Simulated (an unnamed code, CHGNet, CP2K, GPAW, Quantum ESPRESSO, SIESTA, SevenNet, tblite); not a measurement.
## SIESTA runs on generalised stacking fault on (111) (glide set) of a GaP-AlP solid solution (72 atoms)

Wanted: SIESTA inputs and outputs for generalised stacking fault on (111) (glide set) of a GaP-AlP solid solution (72 atoms), checked against a plane-wave reference.

Method: the method is named at each step, in SIESTA 5.4.2.

### 1. The structure

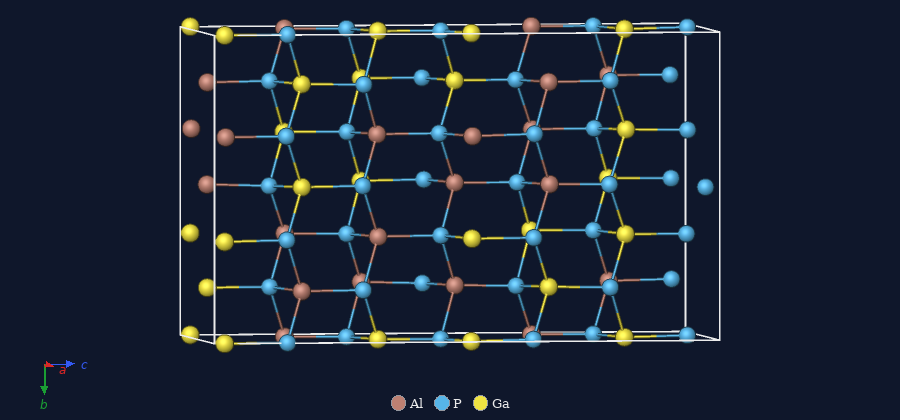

Start, viewed from the side, with the c axis across the page; aluminium pink, phosphorus blue, gallium yellow. Bonds to atoms that aren't drawn are left out. Some periodic images of atoms are drawn too.

The cell holds 72 atoms: 18 Al, 36 P and 18 Ga. Its edges and angles: a = 6.683 Å, b = 11.576 Å, c = 19.136 Å, α = 90.0°, β = 86.7°, γ = 90.0°. Zinc-blende GaP lattice (a = 5.4569 Å, the value set for the mixture), cell with z along [111], 1 x 3 x 2 periods; the third cell vector is tilted by 0.167 of 1/2[11-2] and lengthened by 0.2 Å, so the cell holds one fault (glide set); displaced by a Gaussian of 0.01 Å; 18 of 36 Ga sites given to Al at random (lattice constant by Vegard's rule between GaP and AlP). Then every atom was moved at random, 0.02 Å r.m.s. a Cartesian component. The structure's axis is c.

The yardstick, on the same geometry:

- method: Kohn-Sham DFT, PBE, SSSP efficiency 1.3.0 pseudopotentials, plane waves (Quantum ESPRESSO 7.5); sssp-pbe-1.3.0-efficiency, cutoffs 60/480 Ry, Γ point
- r.m.s. force component: 0.512 eV/Å
- longest force: 3.087 eV/Å
- pressure: 2.959 GPa
- gap (highest filled to lowest empty level): 0.4491 eV
- time: 13 min on 4 MPI ranks of Arm Neoverse V1, shared host
- CPU time: 50 min

### 2. PBE, DZP, shift 0.01 Ry, mesh 300 Ry

Method: Kohn-Sham DFT, PBE, PseudoDojo 0.4.1 norm-conserving pseudopotentials (converted to PSML), numerical atomic orbitals (DZP), diagonalisation.

The .psml files are PseudoDojo norm-conserving potentials that we converted to this format, checked against plane waves on the same files for H, C, O, Si, Ge and Ca alone.

input.fdf reads:

```
SystemLabel cell
NumberOfAtoms 72
NumberOfSpecies 3
%block ChemicalSpeciesLabel
  1 13 Al
  2 15 P
  3 31 Ga
%endblock ChemicalSpeciesLabel
LatticeConstant 1.0 Ang
%block LatticeVectors
  6.68331 0.00000 0.00000
  0.00000 11.57583 0.00000
  1.11391 0.00000 19.10326
%endblock LatticeVectors
PAO.BasisSize DZP
PAO.EnergyShift 0.01 Ry
XC.Functional GGA
XC.Authors PBE
MeshCutoff 300 Ry
%block kgrid_Monkhorst_Pack
  1 0 0 0.0
  0 1 0 0.0
  0 0 1 0.0
%endblock kgrid_Monkhorst_Pack
SolutionMethod diagon
OccupationFunction FD
ElectronicTemperature 580 K
SCF.Mixer.Method Pulay
SCF.Mixer.Weight 0.05
SCF.Mixer.History 8
SCF.Mix Hamiltonian
MaxSCFIterations 300
SCF.DM.Tolerance 1e-04
SCF.H.Tolerance 1.0e-3 eV
WriteForces T
Write.HirshfeldPop T
Write.VoronoiPop T
Write.DM F
Write.H F
XML.Write F
AtomicCoordinatesFormat Fractional
%block AtomicCoordinatesAndAtomicSpecies
  0.49910 0.16668 0.02011 1
  0.47777 0.16411 0.14422 2
  0.80342 0.16585 0.18570 3
  0.78771 0.16897 0.31006 2
  0.00011 0.00010 0.02015 3
  0.97238 0.00000 0.14651 2
  0.30306 0.99910 0.18587 1
  0.28734 0.00170 0.30980 2
  0.61005 0.00061 0.34969 3
  0.59098 0.00153 0.47553 2
  0.49057 0.49816 0.02000 1
  0.47810 0.50438 0.14357 2
  0.79660 0.50009 0.18665 3
  0.77956 0.49795 0.30842 2
  0.99762 0.33096 0.02221 1
  0.97439 0.32984 0.14389 2
  0.30155 0.33481 0.18468 3
  0.27792 0.33676 0.31137 2
  0.60557 0.33542 0.34834 1
  0.59145 0.33435 0.47246 2
  0.11028 0.16777 0.35011 3
  0.08762 0.16845 0.47257 2
  0.41560 0.16816 0.51475 3
  0.39430 0.16770 0.63720 2
  0.72261 0.16675 0.68013 1
  0.69290 0.16470 0.80431 2
  0.91377 0.00079 0.51403 3
  0.89533 0.99653 0.63807 2
  0.21459 0.99992 0.68043 1
  0.19913 0.00077 0.80403 2
  0.52615 0.00216 0.84341 3
  0.51067 0.99767 0.96888 2
  0.49723 0.83269 0.02001 3
  0.47533 0.83239 0.14494 2
  0.80134 0.83770 0.18623 1
  0.78093 0.83610 0.30937 2
  0.99427 0.67004 0.02057 3
  0.97762 0.66651 0.14476 2
  0.30117 0.66438 0.18638 1
  0.28696 0.66735 0.31024 2
  0.61156 0.66763 0.35007 1
  0.58637 0.66579 0.47604 2
  0.10714 0.50090 0.34978 3
  0.08669 0.49862 0.47640 2
  0.41101 0.49992 0.51526 1
  0.39642 0.50102 0.64000 2
  0.71901 0.49804 0.68201 1
  0.69475 0.50111 0.80224 2
  0.91344 0.33481 0.51651 1
  0.89345 0.32979 0.64062 2
  0.22041 0.33406 0.68137 1
  0.19618 0.33348 0.80614 2
  0.53031 0.32756 0.84609 3
  0.51082 0.33121 0.96945 2
  0.02343 0.16575 0.84562 1
  0.01115 0.16687 0.96868 2
[... 12 atom lines left out ...]
  0.02225 0.49965 0.84545 3
  0.99955 0.50288 0.97150 2
  0.02635 0.83360 0.84616 1
  0.00762 0.82940 0.97197 2
%endblock AtomicCoordinatesAndAtomicSpecies
```

Started as:

```console
> OMP_NUM_THREADS=1 mpirun -np 2 siesta < input.fdf > output.txt
```

Output:

```text
Version         : 5.4.2
reinit: System Name:
reinit: System Label: cell
initatom: Reading input for the pseudopotentials and atomic orbitals ----------
Species number:   1 Atomic number:   13 Label: Al
Species number:   2 Atomic number:   15 Label: P
Species number:   3 Atomic number:   31 Label: Ga
Ground state valence configuration (from tables):   3s02  3p01  3d00  4f00
Ground state valence configuration (from tables):   3s02  3p03  3d00  4f00
Ground state valence configuration (from tables):   4s02  4p01  4d00  4f00
---- Processing specs for species: Al
GGA--PBE XC_GGA_X_PBE--XC_GGA_C_PBE pb
---- Processing specs for species: P
GGA--PBE XC_GGA_X_PBE--XC_GGA_C_PBE pb
---- Processing specs for species: Ga
GGA--PBE XC_GGA_X_PBE--XC_GGA_C_PBE pb
Semicore shell(s) with 10 electrons included in the valence for Ga
Semicore shell(s): 3d
Fallback to non-perturbative polarization scheme for Ga
Please see the manual if this is not desired in principle
Al pseudopotential only contains V_ls up to l=2 -- lmxkb reset.
P pseudopotential only contains V_ls up to l=2 -- lmxkb reset.
Ga pseudopotential only contains V_ls up to l=2 -- lmxkb reset.
Using PAO.SplitTailNorm
%block ChemicalSpeciesLabel
    1   13 Al                      # Species index, atomic number, species label
    2   15 P                       # Species index, atomic number, species label
    3   31 Ga                      # Species index, atomic number, species label
%endblock ChemicalSpeciesLabel
%block PAO.Basis                 # Define Basis set
Al                    2                    # Species label, number of l-shells
 n=3   0   2                         # n, l, Nzeta
   6.130      4.449
   1.000      1.000
 n=3   1   2 P   1                   # n, l, Nzeta, Polarization, NzetaPol
   7.969      5.883
[...]
P                     2                    # Species label, number of l-shells
 n=3   0   2                         # n, l, Nzeta
[...]
n=3   1   2 P   1                   # n, l, Nzeta, Polarization, NzetaPol
[...]
Ga                    4                    # Species label, number of l-shells
 n=4   0   2                         # n, l, Nzeta
[...]
n=4   1   2                         # n, l, Nzeta
   7.969      5.866
   1.000      1.000
 n=3   2   1                         # n, l, Nzeta
   3.094
   1.000
 n=4   2   1                         # n, l, Nzeta
   7.969
   1.000
%endblock PAO.Basis
coor:   Atomic-coordinates input format  =     Fractional
siesta: System type = bulk
initatomlists: Number of atoms, orbitals, and projectors:     72  1026  1296
siesta: ******************** Simulation parameters ****************************
Total number of electrons:   468.000000
Total ionic charge:   468.000000
 Kpoints in:            1 . Kpoints trimmed:            1
siesta: k-grid: Number of k-points = 1
siesta: k-points from Monkhorst-Pack grid
siesta: k-cutoff (effective) =     3.342 Ang
siesta: k-point supercell and displacements
siesta: k-grid:     1     0     0      0.000
siesta: k-grid:     0     1     0      0.000
siesta: k-grid:     0     0     1      0.000
                     ====================================
                        Single-point calculation
                     ====================================
outcell: Unit cell vectors (Ang):
        6.683310    0.000000    0.000000
        0.000000   11.575830    0.000000
        1.113910    0.000000   19.103260
outcell: Cell vector modules (Ang)   :    6.683310   11.575830   19.135708
outcell: Cell angles (23,13,12) (deg):     90.0000     86.6629     90.0000
outcell: Cell volume (Ang**3)        :   1477.9210
Gamma-point calculation with interaction between periodic images
Gamma-point calculation with interaction between periodic images
Some features might not work optimally:
Some features might not work optimally:
e.g. DM initialization from atomic data
e.g. DM initialization from atomic data
new_DM -- step:     1
Initializing Density Matrix...
Attempting to read DM from file... Failed...
DM filled with atomic data:
InitMesh: MESH = 72 x 128 x 200 = 1843200
InitMesh: Mesh cutoff (required, used) =   300.000   302.933 Ry
stepf: Fermi-Dirac step function
        iscf     Eharris(eV)        E_KS(eV)     FreeEng(eV)     dDmax    Ef(eV) dHmax(eV)
   scf:    1   -45328.442211   -45364.982872   -45364.982914  1.752126 -3.946738  6.856197
   scf:    2   -45370.368255   -45367.742249   -45367.742350  0.013830 -3.880771  5.785292
   scf:    3   -45379.461254   -45374.356721   -45374.359327  0.049629 -3.678888  3.404488
[...]
scf:   17   -45377.229716   -45377.229715   -45377.253586  0.000218 -3.511633  0.000752
   scf:   18   -45377.229716   -45377.229715   -45377.253586  0.000006 -3.511612  0.000557
SCF Convergence by DM+H criterion
max |DM_out - DM_in|         :     0.0000062443
max |H_out - H_in|      (eV) :     0.0005571693
SCF cycle converged after 18 iterations
Using DM_out to compute the final energy and forces
siesta: E_KS(eV) =           -45377.2297
siesta: E_KS - E_eggbox =    -45377.2297
siesta: Atomic forces (eV/Ang):
     1   -0.094500   -0.779691    1.499039
     2    0.029800    0.313771   -0.193988
     3   -0.319848   -0.047584    0.443134
[...]
71   -0.242256   -0.302061    0.209959
    72    0.070922    2.027314   -2.515981
----------------------------------------
   Tot    0.002147    0.000906    0.011388
----------------------------------------
   Max    2.515981
   Res    0.533437    sqrt( Sum f_i^2 / 3N )
----------------------------------------
   Max    2.515981    constrained
Stress tensor Voigt[x,y,z,yz,xz,xy] (kbar):       30.11     -104.69      -19.08        0.11        3.30        0.85
(Free)E + p*V (eV/cell)   -45348.4523
Target enthalpy (eV/cell)   -45377.2536
siesta: Program's energy decomposition (eV):
siesta: Ebs     =     -6261.155899
siesta: Eions   =     56171.092451
siesta: Ena     =      7217.472781
siesta: Ekin    =     33630.480155
siesta: Enl     =    -17471.702715
siesta: DEna    =       216.792292
siesta: DUscf   =        14.847189
siesta: Ex      =    -11989.918096
siesta: Ec      =      -824.108870
siesta: Exc     =    -12814.026966
siesta: Eharris =    -45377.229716
siesta: Etot    =    -45377.229715
siesta: FreeEng =    -45377.253586
siesta: Final energy (eV):
siesta:  Band Struct. =   -6261.155899
siesta:       Kinetic =   33630.480155
siesta:       Hartree =   16688.323399
siesta:         Exch. =  -11989.918096
siesta:         Corr. =    -824.108870
siesta:   Exch.-corr. =  -12814.026966
siesta:  Ion-electron =  -63924.847887
siesta:       Ion-ion =  -18957.158417
siesta:         Total =  -45377.229715
siesta:         Fermi =      -3.511612
siesta: Stress tensor (static) (eV/Ang**3):
siesta:     0.018792    0.000531    0.002058
siesta:     0.000531   -0.065344    0.000070
siesta:     0.002058    0.000070   -0.011911
siesta: Cell volume =       1477.921043 Ang**3
siesta: Pressure (static):
siesta:                Solid            Molecule  Units
siesta:           0.00021225          0.00051196  Ry/Bohr**3
siesta:           0.01948767          0.04700612  eV/Ang**3
siesta:          31.22269553         75.31211506  kBar
    Orbital volume contribution        =          61.501492 eV
    (Free)E + p_basis*V_orbitals       =      -45315.752094 eV
    (Free)Eharris+ p_basis*V_orbitals  =      -45315.752094 eV
Hirshfeld Atomic Populations:
Atom #   charge [q] valence [e]  Species
     1     0.169545    2.830455  Al
     2    -0.154848    5.154848  P
     3     0.180849   12.819151  Ga
     4    -0.161328    5.161328  P
     5     0.217061   12.782939  Ga
     6    -0.157186    5.157186  P
     7     0.135291    2.864709  Al
[...]
9     0.182389   12.817611  Ga
[...]
11     0.171791    2.828209  Al
[...]
--------------------
 Total     0.000028
Voronoi Atomic Populations:
Atom #   charge [q] valence [e]  Species
[...]
59     0.186478    2.813522  Al
[...]
67     0.205743   12.794257  Ga
[...]
69     0.210756   12.789244  Ga
    70    -0.261775    5.261775  P
    71     0.210108    2.789892  Al
    72    -0.267264    5.267264  P
--------------------
 Total     0.000028
```

Banners, paths, timers and routine set-up lines are dropped from the logs unmarked, and long logs keep their key lines alone; longer cuts are marked.

Numbers from this run, and their distance from the reference:

```
r.m.s. force component                  : 0.5334 eV/Å
r.m.s. difference of force components   : 30.52 meV/Å
longest difference of force vectors     : 155.9 meV/Å
force difference over r.m.s. force      : 5.96 %
slope of forces against the reference's : 1.041
correlation of force components         : 0.9991
pressure                                : 3.122 GPa
pressure difference                     : 0.163 GPa
```

Length of the force difference by element (eV/Å):

| element | atoms | mean | most |
| --- | --- | --- | --- |
| Al | 18 | 0.037 | 0.11 |
| Ga | 18 | 0.039 | 0.13 |
| P | 36 | 0.051 | 0.16 |

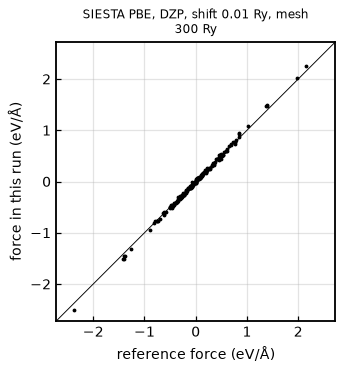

Force components against those of the reference; the line marks equality.

The surroundings of P72, which bears the longest force, nearest first, numbered as they follow in the input and with coordinates relative to it.

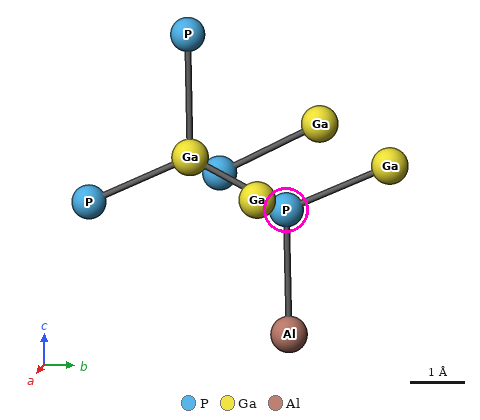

The atoms of the table, within 3.8 Å (arrows a, b, c point along x, y, z); some may hide others; the central atom is ringed.

| atom | x | y | z | distance (Å) | bonds | Hirshfeld charge (e) | Fx | Fy | Fz (eV/Å) |
| --- | --- | --- | --- | --- | --- | --- | --- | --- | --- |
| P72 | 0.00 | 0.00 | 0.00 | 0.00 | 3 | -0.22 | 0.07 | 2.03 | -2.52 |
| Ga37 | -0.04 | -1.84 | 0.93 | 2.07 | 3 | 0.21 | -0.02 | -1.44 | 2.25 |
| Ga5 | 0.00 | 1.98 | 0.92 | 2.18 | 3 | 0.22 | -0.04 | -0.23 | 1.47 |
| Al71 | -0.01 | 0.05 | -2.40 | 2.40 | 4 | 0.15 | -0.24 | -0.30 | 0.21 |
| Ga33 | 3.33 | 0.04 | 0.92 | 3.45 | 3 | 0.21 | -0.10 | -0.15 | 1.47 |
| Ga33 | -3.36 | 0.04 | 0.92 | 3.48 | 3 | 0.21 | -0.10 | -0.15 | 1.47 |
| P70 | -0.05 | -3.78 | -0.01 | 3.78 | 3 | -0.21 | -0.03 | -0.78 | -1.32 |
| P38 | -0.01 | -1.89 | 3.30 | 3.80 | 4 | -0.16 | -0.08 | 0.27 | 0.06 |
| P68 | -3.31 | -1.87 | -0.09 | 3.80 | 3 | -0.23 | 0.19 | -0.77 | -0.94 |

Forces lie 6.0 % from the reference's.

### 3. VdW-DF2, PBE potentials, DZP, shift 0.01 Ry, mesh 300 Ry

Method: Kohn-Sham DFT, vdW-DF2, PseudoDojo 0.4.1 norm-conserving pseudopotentials (converted to PSML), numerical atomic orbitals (DZP), diagonalisation.

Edit input.fdf of step 2 so:

```diff
@@ -16,4 +16,4 @@
 PAO.EnergyShift 0.01 Ry
-XC.Functional GGA
-XC.Authors PBE
+XC.Functional VDW
+XC.Authors LMKLL
 MeshCutoff 300 Ry
```

Output:

```text
Version         : 5.4.2
reinit: System Name:
reinit: System Label: cell
initatom: Reading input for the pseudopotentials and atomic orbitals ----------
Species number:   1 Atomic number:   13 Label: Al
Species number:   2 Atomic number:   15 Label: P
Species number:   3 Atomic number:   31 Label: Ga
Ground state valence configuration (from tables):   3s02  3p01  3d00  4f00
Ground state valence configuration (from tables):   3s02  3p03  3d00  4f00
Ground state valence configuration (from tables):   4s02  4p01  4d00  4f00
---- Processing specs for species: Al
[... lines left out ...]
        iscf     Eharris(eV)        E_KS(eV)     FreeEng(eV)     dDmax    Ef(eV) dHmax(eV)
[... lines left out ...]
SCF Convergence by DM+H criterion
[... lines left out ...]
SCF cycle converged after 21 iterations
[... lines left out ...]
   Max    2.616809
[... lines left out ...]
   Max    2.616809    constrained
Stress tensor Voigt[x,y,z,yz,xz,xy] (kbar):      -15.77     -141.35      -60.49        0.17        3.23        0.77
[... lines left out ...]
siesta: FreeEng =    -45697.857231
[... lines left out ...]
siesta:         Fermi =      -3.445020
[... lines left out ...]
siesta:     0.000483   -0.088223    0.000107
siesta:     0.002017    0.000107   -0.037753
siesta: Cell volume =       1477.921043 Ang**3
siesta: Pressure (static):
siesta:                Solid            Molecule  Units
siesta:           0.00049307          0.00077026  Ry/Bohr**3
siesta:           0.04527170          0.07072189  eV/Ang**3
siesta:          72.53325267        113.30896555  kBar
    Orbital volume contribution        =          63.816016 eV
    (Free)E + p_basis*V_orbitals       =      -45634.041215 eV
    (Free)Eharris+ p_basis*V_orbitals  =      -45634.041214 eV
Hirshfeld Atomic Populations:
Atom #   charge [q] valence [e]  Species
     1     0.206940    2.793060  Al
     2    -0.182236    5.182236  P
     3     0.200927   12.799073  Ga
     4    -0.183072    5.183072  P
     5     0.235012   12.764988  Ga
     6    -0.184546    5.184546  P
     7     0.171253    2.828747  Al
[...]
9     0.202104   12.797896  Ga
[...]
11     0.209364    2.790636  Al
[...]
--------------------
 Total     0.000003
Voronoi Atomic Populations:
Atom #   charge [q] valence [e]  Species
[...]
59     0.227022    2.772978  Al
[...]
67     0.228141   12.771859  Ga
[...]
69     0.232481   12.767519  Ga
    70    -0.296657    5.296657  P
    71     0.250003    2.749997  Al
    72    -0.295589    5.295589  P
--------------------
 Total     0.000004
```

Against the reference:

| Property | Result |
| --- | --- |
| r.m.s. force component | 0.5388 eV/Å |
| r.m.s. difference of force components | 67.65 meV/Å |
| longest difference of force vectors | 254.9 meV/Å |
| force difference over r.m.s. force | 13.21 % |
| slope of forces against the reference's | 1.045 |
| correlation of force components | 0.993 |
| gap (highest filled to lowest empty level) | 0.5861 eV |
| gap difference | 0.137 eV |
| pressure | 7.253 GPa |
| pressure difference | 4.294 GPa |

Against the first run (6.0 %), the force difference from the reference is 13 %; the model has changed, so this is no error of the program alone.

The difference per atom is largest on P (0.16 eV/Å on average, against 0.043 on Ga).

[end of part 1 of 2]

[Also dropped from logs without a mark: logging warnings of Python, and SIESTA's first energy breakdown and zero terms.]

[Logs are printed without paths, hosts, clocks, repeated set-up lines and the standing remarks that a program may print on its own settings, such as how far it seeks lower states.]

[Hosts, paths, dates, database ids (printed as entryN), source tags and the programs' standing remarks are cut or masked in the printed files.]
